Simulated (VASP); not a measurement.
# InP (F-43m) under uniaxial stress along [001]

Wanted: the response of InP to uniaxial stress along [001], as a table, with a fit that predicts a row left out.

Calculated with VASP 6.6.1; LDA; plane waves and PAW (In_d, P), in the first sound run; inputs show where later runs differ.

## 1. Starting point

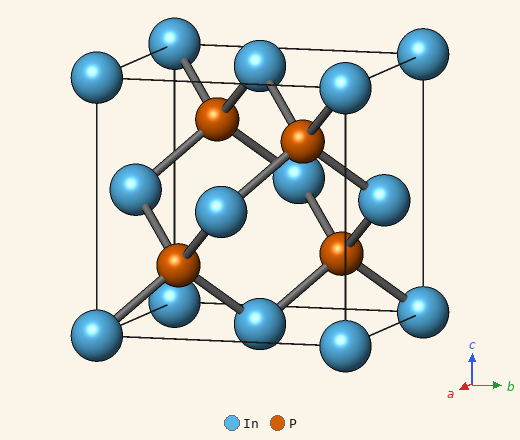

Start, viewed slightly off an axis; indium blue, phosphorus orange. This picture shows the conventional cell, with its axes. Bonds to atoms that aren't drawn are left out. Some periodic images of atoms are drawn too.

As a file:

```xyz
2
Lattice="0.0000 2.9345 2.9345 2.9345 0.0000 2.9345 2.9345 2.9345 0.0000" Properties=species:S:1:pos:R:3 pbc="T T T"
In    0.0000    0.0000    0.0000
P     1.4672    1.4672    1.4672
```

## 2. Relax the crystal, LDA

The series starts from the cell that this level prefers, so that zero strain is near zero stress.

This step took 2 runs in a row; the last is shown.

Level: LDA; plane waves and PAW (In_d, P).

INCAR

```
SYSTEM = InP
PREC = Accurate
ENCUT = 450
EDIFF = 1E-07
NELM = 120
ISMEAR = 0
SIGMA = 0.02
LREAL = .FALSE.
ALGO = Normal
GGA = CA
NBANDS = 15
LORBIT = 11
LWAVE = .FALSE.
LCHARG = .FALSE.
KPAR = 8
IBRION = 2
NSW = 40
ISIF = 3
EDIFFG = -0.005
POTIM = 0.4
```

POSCAR

```
InP
1.0
    0.0000000000      2.9143010117      2.9143010117
    2.9143010117      0.0000000000      2.9143010117
    2.9143010117      2.9143010117      0.0000000000
In P
1 1
Direct
    0.0000000000      0.0000000000      0.0000000000
    0.2500000000      0.2500000000      0.2500000000
```

KPOINTS

```
Automatic mesh
0
Gamma
9 9 9
0 0 0
```

Potentials, in the order of the species: In_d and P (LDA family, release 64).

Command:

```sh
mpirun -np 8 vasp_std
```

The log of the run:

```text
[banner, memory and clock lines left out]
running    8 mpi-ranks, on    1 nodes
[...]
|                                                                             |
|           W    W    AA    RRRRR   N    N  II  N    N   GGGG   !!!           |
|           W    W   A  A   R    R  NN   N  II  NN   N  G    G  !!!           |
|           W    W  A    A  R    R  N N  N  II  N N  N  G       !!!           |
|           W WW W  AAAAAA  RRRRR   N  N N  II  N  N N  G  GGG   !            |
|           WW  WW  A    A  R   R   N   NN  II  N   NN  G    G                |
|           W    W  A    A  R    R  N    N  II  N    N   GGGG   !!!           |
|                                                                             |
|     For optimal performance we recommend to set                             |
|       NCORE = 2 up to number-of-cores-per-socket                            |
|     NCORE specifies how many cores store one orbital (NPAR=cpu/NCORE).      |
|     This setting can greatly improve the performance of VASP for DFT.       |
[...]
|     Unfortunately you need to use the default for GW and RPA                |
|     calculations (for HF NCORE is supported but not extensively tested      |
|     yet).                                                                   |
|                                                                             |

 LDA part: xc-table for (Slater(with rela. corr.)+CA(PZ))
 , standard interpolation
 POSCAR, INCAR and KPOINTS ok, starting setup
[...]
entering main loop
       N       E                     dE             d eps       ncg     rms          rms(c)
DAV:   1     0.105700725744E+03    0.10570E+03   -0.77610E+03  1050   0.123E+03
DAV:   2    -0.282393448538E+01   -0.10852E+03   -0.10462E+03  1134   0.290E+02
DAV:   3    -0.992338051421E+01   -0.70994E+01   -0.70669E+01  1421   0.768E+01
DAV:   4    -0.101084349035E+02   -0.18505E+00   -0.18500E+00  1282   0.134E+01
[...]
DAV:  11    -0.967374161037E+01   -0.35848E-05   -0.30430E-05  1617   0.873E-02    0.675E-02
DAV:  12    -0.967373927746E+01    0.23329E-05   -0.51617E-06  1337   0.205E-02    0.122E-02
DAV:  13    -0.967373925528E+01    0.22180E-07   -0.42625E-07  1302   0.357E-03
   1 F= -.96737393E+01 E0= -.96737393E+01  d E =-.967374E+01
[...]
reached required accuracy - stopping structural energy minimisation
```

Wall time 4.6 s (8 MPI ranks of AMD EPYC 7R43, shared host); peak memory 1.1 GiB; 32 s of CPU time.

The logs omit lines about the potential files and the build; timing stands in the text.

From OUTCAR (step 2):

```text
  Total       -0.0042518     -0.0042518     -0.0042518      0.0000000     -0.0000000      0.0000000
  in kB       -0.1376113     -0.1376113     -0.1376113      0.0000000     -0.0000000      0.0000000
  external PRESSURE =      -0.1376113 kB  Pullay stress =       0.0000000 kB

 POSITION                                       TOTAL-FORCE (eV/Angst)
 -----------------------------------------------------------------------------------
      0.00000      0.00000      0.00000        -0.000000     -0.000000     -0.000000
      1.45715      1.45715      1.45715         0.000000      0.000000      0.000000
 -----------------------------------------------------------------------------------
    total drift:                               -0.000000     -0.000000     -0.000000

  FREE ENERGIE OF THE ION-ELECTRON SYSTEM (eV)
  ---------------------------------------------------
  free  energy   TOTEN  =        -9.6737392553 eV

  energy  without entropy=       -9.6737392553  energy(sigma->0) =       -9.67373926

 reached required accuracy - stopping structural energy minimisation

[... 3 further parts left out ...]
[key lines of the parts left out:]
E-fermi :   5.2894
```

This run gave:

```
energy(sigma→0) of the program : -9.6737 eV
stress, compression positive   : xx, yy, zz -0.01, -0.01, -0.01 GPa
volume                         : 49.503 Å³
ionic steps                    : 1
```

## 3. Strain across the axis, LDA

One member in full: the axis is strained by 0.5 %, and the two directions across it are strained alike until their mean stress is under 0.012 GPa or five steps are spent.

This step took 2 runs, each at a new trial strain with the atoms of the one before; the last is shown.

Level: LDA; plane waves and PAW (In_d, P); cell typed or built by script.

INCAR: that of step 2 with these lines changed.

```diff
@@ -14,7 +14,7 @@
 LCHARG = .FALSE.
-KPAR = 8
-IBRION = 2
-NSW = 40
-ISIF = 3
-EDIFFG = -0.005
-POTIM = 0.4
+KPAR = 2
+IBRION = 1
+NSW = 25
+ISIF = 2
+EDIFFG = -0.004
+POTIM = 0.3
```

POSCAR

```
InP
1.0
    0.0000000000      2.9086881470      2.9288725170
    2.9086881470      0.0000000000      2.9288725170
    2.9086881470      2.9086881470      0.0000000000
In P
1 1
Direct
    0.0000000000      0.0000000000      0.0000000000
    0.2500000000      0.2500000000      0.2500000000
```

KPOINTS is that of step 2.

Command:

```sh
mpirun -np 2 vasp_std
```

The log of the run:

```text
[banner, memory and clock lines left out]
running    2 mpi-ranks, on    1 nodes
[...]
LDA part: xc-table for (Slater(with rela. corr.)+CA(PZ))
 , standard interpolation
 POSCAR, INCAR and KPOINTS ok, starting setup
[...]
entering main loop
       N       E                     dE             d eps       ncg     rms          rms(c)
DAV:   1     0.108325210506E+03    0.10833E+03   -0.78843E+03  2257   0.121E+03
DAV:   2    -0.270146452795E+01   -0.11103E+03   -0.10639E+03  2481   0.296E+02
DAV:   3    -0.991282497161E+01   -0.72114E+01   -0.71788E+01  2957   0.775E+01
DAV:   4    -0.101060781301E+02   -0.19325E+00   -0.19320E+00  2826   0.138E+01
[...]
DAV:  11    -0.967350014360E+01   -0.36344E-05   -0.28912E-05  3557   0.849E-02    0.668E-02
DAV:  12    -0.967349784782E+01    0.22958E-05   -0.50957E-06  2901   0.212E-02    0.123E-02
DAV:  13    -0.967349782331E+01    0.24507E-07   -0.40560E-07  2803   0.353E-03
   1 F= -.96734978E+01 E0= -.96734978E+01  d E =-.967350E+01
 BRION: g(F)=  0.568E-45 g(S)=  0.000E+00
 reached required accuracy - stopping structural energy minimisation
```

It took 19 s on 2 MPI ranks; peak memory 0.29 GiB; 38 s of CPU time.

From OUTCAR (step 3):

```text
  Total        0.0027435      0.0027435     -0.0932443      0.0000000      0.0000000      0.0000000
  in kB        0.0886920      0.0886920     -3.0144492      0.0000000      0.0000000      0.0000000
  external PRESSURE =      -0.9456884 kB  Pullay stress =       0.0000000 kB

 POSITION                                       TOTAL-FORCE (eV/Angst)
 -----------------------------------------------------------------------------------
      0.00000      0.00000      0.00000         0.000000      0.000000     -0.000000
      1.45434      1.45434      1.46444        -0.000000     -0.000000      0.000000
 -----------------------------------------------------------------------------------
    total drift:                                0.000001      0.000001      0.000011

  FREE ENERGIE OF THE ION-ELECTRON SYSTEM (eV)
  ---------------------------------------------------
  free  energy   TOTEN  =        -9.6734978233 eV

  energy  without entropy=       -9.6734978233  energy(sigma->0) =       -9.67349782

[... 1 part as in an earlier step ...]

[... 3 further parts left out ...]
[key lines of the parts left out:]
E-fermi :   5.2748
```

This run gave:

* energy(sigma→0) of the program: -9.6735 eV
* stress, compression positive: xx, yy, zz 0.01, 0.01, -0.30 GPa
* ionic steps: 1

## 4. Band edges, TB-mBJ with spin-orbit coupling

Short lines in KPOINTS_OPT sample the zone centre along and across the axis, for masses, and the other valleys.

Level: TB-mBJ, spin-orbit coupling; plane waves and PAW (In_d, P); cell typed or built by script.

INCAR

```
SYSTEM = InP
PREC = Accurate
ENCUT = 450
EDIFF = 1E-06
NELM = 150
ISMEAR = 0
SIGMA = 0.02
LREAL = .FALSE.
ALGO = Normal
METAGGA = MBJ
LASPH = .TRUE.
LNONCOLLINEAR = .TRUE.
MAGMOM = 0 0 0 0 0 0
NBANDS = 28
GGA_COMPAT = .FALSE.
LSORBIT = .TRUE.
LWAVE = .FALSE.
LCHARG = .FALSE.
KPAR = 2
```

POSCAR is that of step 3.

KPOINTS

```
Automatic mesh
0
Gamma
7 7 7
0 0 0
```

KPOINTS_OPT

```
Line mode
6
Line-mode
Reciprocal
  0.00000000   0.00000000   0.00000000
  0.02330723   0.02330723   0.00000000

  0.00000000   0.00000000   0.00000000
  0.00000000  -0.02314660  -0.02314660

  0.31000000   0.31000000   0.00000000
  0.50000000   0.50000000   0.00000000

  0.00000000   0.31000000   0.31000000
  0.00000000   0.50000000   0.50000000

  0.45000000   0.45000000   0.45000000
  0.50000000   0.50000000   0.50000000

  0.45000000   0.00000000   0.00000000
  0.50000000   0.00000000   0.00000000

  0.42500000   0.42500000   0.00000000
  0.42500000   0.44814660   0.02314660

  0.50000000   0.50000000   0.50000000
  0.48363288   0.51636712   0.50000000
```

Command:

```sh
mpirun -np 2 vasp_ncl
```

The log of the run:

```text
[banner, memory and clock lines left out]
running    2 mpi-ranks, on    1 nodes
[...]
|                                                                             |
|               ----> ADVICE to this user running VASP <----                  |
|                                                                             |
|     You enforced a specific xc type in the INCAR file but a different       |
|     [... a line on the potential file left out ...]
|     I HOPE YOU KNOW WHAT YOU ARE DOING!                                     |
|                                                                             |

 LDA part: xc-table for (None), standard interpolation
 POSCAR, INCAR and KPOINTS ok, starting setup
[...]
entering main loop
       N       E                     dE             d eps       ncg     rms          rms(c)
DAV:   1     0.726157008150E+02    0.72616E+02   -0.73806E+03  3248   0.133E+03
DAV:   2    -0.677936118553E+02   -0.14041E+03   -0.13468E+03  3268   0.343E+02
DAV:   3    -0.821557243765E+02   -0.14362E+02   -0.14112E+02  4040   0.126E+02
DAV:   4    -0.827449827454E+02   -0.58926E+00   -0.58768E+00  4000   0.256E+01
[...]
DAV:  43    -0.809289092702E+02    0.38033E-04   -0.19478E-09  1720   0.406E-04    0.169E-04
DAV:  44    -0.809289050190E+02    0.42512E-05   -0.14636E-09  1720   0.367E-04    0.132E-04
DAV:  45    -0.809289055911E+02   -0.57208E-06   -0.73279E-10  1720   0.256E-04
   1 F= -.80928906E+02 E0= -.80928906E+02  d E =-.815148E-20  mag=    -0.0000     0.0000    -0.0000
 Start KPOINTS_OPT (optional k-point list driver)
k-point batch [1-48\48]
       N       E                     dE             ncg
DAV:   1     0.369042848453E+04   -0.13777E+05     2700
DAV:   2    -0.302849678078E+04   -0.67189E+04     2740
DAV:   3    -0.381826635417E+04   -0.78977E+03     3312
DAV:   4    -0.385121467826E+04   -0.32948E+02     3264
[...]
DAV:   8    -0.385380337663E+04   -0.29862E-04     3968
DAV:   9    -0.385380337803E+04   -0.13907E-05     2420
DAV:  10    -0.385380337826E+04   -0.23222E-06     2200
```

Run time: 7.6 min. Hardware: 2 MPI ranks; peak memory 0.76 GiB.

OUTCAR, selected parts (step 4):

```text
  LATTYP: Found a body centered tetragonal cell.
 ALAT       =     4.1135062262
 C/A-ratio  =     1.4240272682

 Subroutine GETGRP returns: Found  8 space group operations
 (whereof  8 operations were pure point group operations)

The static configuration has the point symmetry D_2d.

 Found     58 irreducible k-points:

   k-points           NKPTS =     58   k-points in BZ     NKDIM =     58   number of bands    NBANDS=     28

   dimension x,y,z NGX =    30 NGY =   30 NGZ =   28
   dimension x,y,z NGXF=    60 NGYF=   60 NGZF=   56

   ENCUT  =  450.0 eV  33.07 Ry    5.75 a.u.   7.14  7.14  7.12*2*pi/ulx,y,z

   NELECT =      18.0000    total number of electrons

 E-fermi :   5.4734

 k-point     1 :       0.0000    0.0000    0.0000
  band No.  band energies     occupation
    ...
     14       5.2519      1.00000
     15       5.3348      1.00000
     16       5.3348      1.00000
     17       5.3535      1.00000
     18       5.3535      1.00000
     19       7.0627      0.00000
     20       7.0627      0.00000
     21       9.7581      0.00000
     22       9.7581      0.00000
     23      10.1914      0.00000
    ...

 k-point     2 :       0.1429    0.0000    0.0000
  band No.  band energies     occupation
    ...
     14       3.7626      1.00000
     15       5.0602      1.00000
     16       5.0610      1.00000
     17       5.1296      1.00000
     18       5.1413      1.00000
     19       7.8933      0.00000
     20       7.8934      0.00000
     21      10.0992      0.00000
     22      10.1247      0.00000
     23      10.4081      0.00000
    ...

  Total      -69.8619966    -69.8619966    -70.0139103      0.0000000      0.0000000      0.0000000
  in kB    -2258.5348115  -2258.5348115  -2263.4459567      0.0000000      0.0000000      0.0000000
  external PRESSURE =   -2260.1718599 kB  Pullay stress =       0.0000000 kB

 POSITION                                       TOTAL-FORCE (eV/Angst)
 -----------------------------------------------------------------------------------
      0.00000      0.00000      0.00000         0.000000      0.000000      0.000000
      1.45434      1.45434      1.46444        -0.000000     -0.000000     -0.000000
 -----------------------------------------------------------------------------------
    total drift:                                0.000268      0.000268      0.000199

  FREE ENERGIE OF THE ION-ELECTRON SYSTEM (eV)
  ---------------------------------------------------
  free  energy   TOTEN  =       -80.9289055911 eV

  energy  without entropy=      -80.9289055911  energy(sigma->0) =      -80.92890559

 Spin-Orbit-Coupling matrix elements
 Ion:    1  E_soc:     -0.0682368
 Ion:    2  E_soc:     -0.0011140

[... 1 part as in an earlier step ...]

[... 7 further parts left out ...]
```

## 5. The table

LASPH is off in runs at LDA and on in runs at TB-mBJ.

Runs beyond LDA use the data sets made with LDA; this shifts their levels slightly, and their total energies have another zero (at TB-mBJ, which has no energy functional, they mean nothing).

The other members went through these steps as far as the tables show, with the same cutoff and, step by step, the same mesh; 32 runs are not shown. The session took 2.5 core hours (wall time by ranks) on a shared machine.

| strain along the axis (%) | strain across the axis (%) | stress along the axis, tension positive (GPa) | energy above the unstrained row (meV/atom) | gap on the mesh, LDA (eV) |
| --- | --- | --- | --- | --- |
| -2.000 | 0.727 | -1.134 | 1.819 | 0.544 |
| -1.500 | 0.540 | -0.861 | 1.032 | 0.559 |
| -1.000 | 0.356 | -0.579 | 0.471 | 0.573 |
| -0.500 | 0.177 | -0.286 | 0.125 | 0.587 |
| 0 | -0.010 | 0.002 | 0.000 | 0.602 |
| 0.500 | -0.193 | 0.301 | 0.120 | 0.583 |
| 1.000 | -0.364 | 0.617 | 0.467 | 0.563 |
| 1.500 | -0.539 | 0.933 | 1.054 | 0.543 |
| 2.000 | -0.712 | 1.255 | 1.880 | 0.523 |

Slopes at zero strain, from cubics through all rows: strain ratio -0.362, stress over strain 60 GPa.

Band edges at TB-mBJ with spin-orbit coupling, counted from the valence-band top at Γ, spin-orbit pairs averaged, with one row partly withheld:

| strain along the axis (%) | gap (eV) | conduction band at Γ (eV) | Δ or X valley along z (eV) | Δ or X valley along x (eV) | L valley along [111] (eV) | L valley along [-111] (eV) | second valence level below the top (eV) | third valence level below the top (eV) |
| --- | --- | --- | --- | --- | --- | --- | --- | --- |
| -2.000 | 1.687 | 1.687 | 2.263 | 2.412 | 2.258 | 2.258 | 0.108 | 0.179 |
| -1.500 | 1.700 | 1.700 | 2.309 | 2.420 | 2.279 | 2.279 | 0.079 | 0.151 |
| -1.000 | 1.712 | 1.712 | 2.354 | 2.428 | 2.298 | 2.298 | 0.051 | 0.125 |
| -0.500 | 1.721 | 1.721 | 2.398 | 2.435 | 2.313 | 2.313 | 0.024 | 0.103 |
| 0 | 1.727 | 1.727 | 2.437 | 2.437 | 2.323 | 2.323 | 0.000 | 0.087 |
| 0.500 | 1.709 | 1.709 | 2.455 | 2.417 | 2.309 | 2.309 | 0.019 | 0.102 |
| 1.000 | 1.689 | 1.689 | 2.471 | 2.397 | 2.292 | 2.292 | 0.030 | 0.123 |
| 1.500 | ? | ? | 2.488 | 2.376 | 2.273 | 2.273 | 0.037 | 0.149 |
| 2.000 | 1.647 | 1.647 | 2.504 | 2.355 | 2.252 | 2.252 | 0.041 | 0.180 |

Conduction masses, in electron masses:

| strain along the axis (%) | conduction mass at Γ, along the axis | conduction mass at Γ, across it | L [111] mass, longitudinal | L [111] mass, transverse along [1-10] |
| --- | --- | --- | --- | --- |
| -2.000 | 0.128 | 0.130 | 2.072 | 0.165 |
| -1.500 | 0.128 | 0.130 | 2.107 | 0.168 |
| -1.000 | 0.128 | 0.129 | 2.117 | 0.170 |
| -0.500 | 0.128 | 0.129 | 2.085 | 0.172 |
| 0 | 0.128 | 0.128 | 2.123 | 0.175 |
| 0.500 | 0.128 | 0.127 | 2.126 | 0.178 |
| 1.000 | 0.128 | 0.127 | 2.119 | 0.182 |
| 1.500 | 0.127 | 0.125 | 2.069 | 0.184 |
| 2.000 | 0.127 | 0.125 | 2.073 | 0.188 |

## 6. Fit and prediction

The quantity to fit is the conduction level at Γ above the mean of the three top valence levels at TB-mBJ with spin-orbit coupling: 1.782, 1.777, 1.771, 1.764, 1.756, 1.749, 1.740, 1.721 eV in the rows shown.

A least-squares parabola through the 8 rows shown, with e the strain in %: E = − 0.001247 e² − 0.01535 e + 1.757 (eV), r.m.s. residual 3.3e-4 eV.

For the withheld row, e = 1.5, the fit gives 1.7307 eV.

## 7. The withheld row

The calculation gives 1.7307 eV, so the prediction is right to the last digit shown.

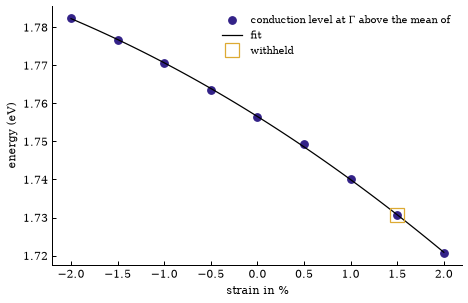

The rows, the fit and the withheld row.

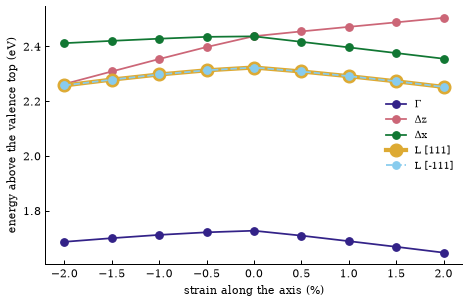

Conduction valleys at TB-mBJ with spin-orbit coupling.

## 8. Summary of results

* Poisson ratio: 0.362
* Young's modulus along the axis: 60 GPa
* gap of the unstrained cell, TB-mBJ with spin-orbit coupling: 1.73 eV
* slope at zero strain of the conduction level at Γ above the mean of the three top valence levels, TB-mBJ with spin-orbit coupling: -15 meV per %
* error of the predicted row: 0.0 meV

**Reading.** As a check, the curvature of the energy gives 60 GPa for the same modulus (energy per volume = E/2 × strain²), 1 % from the slope of the stress. At TB-mBJ with spin-orbit coupling the lowest conduction valley is Γ throughout, and the gap runs between 1.65 and 1.73 eV. Hole masses are left out throughout, since the top bands are degenerate or cross in many series; of conduction masses, those of the Γ, L and (for Si and Ge under (001) strain) Δ valleys are kept where they change by under an eighth between rows. TB-mBJ is a potential fitted for gaps; it has no energy functional, so its total energies and forces mean nothing, and its bands tend to come out too narrow. Δ or X levels are the lowest on their line, refined by a parabola unless they lie at X; the gap is read from all points sampled and can differ from the lowest valley by some meV, or by tens of meV where strain moves the valence top off Γ. Temperature, zero-point motion and excitons are left out.

[Lines on the potential files, build, host, timing and source positions are cut from VASP's logs without a mark.]

[Logs are printed without paths, hosts, clocks, repeated set-up lines and the standing remarks that a program may print on its own settings, such as how far it seeks lower states.]

[Hosts, paths, dates, database ids (printed as entryN), source tags and the programs' standing remarks are cut or masked in the printed files.]

[In band tables of VASP the shares of atoms and orbitals are scaled to a sum of 1 inside the atoms' spheres.]
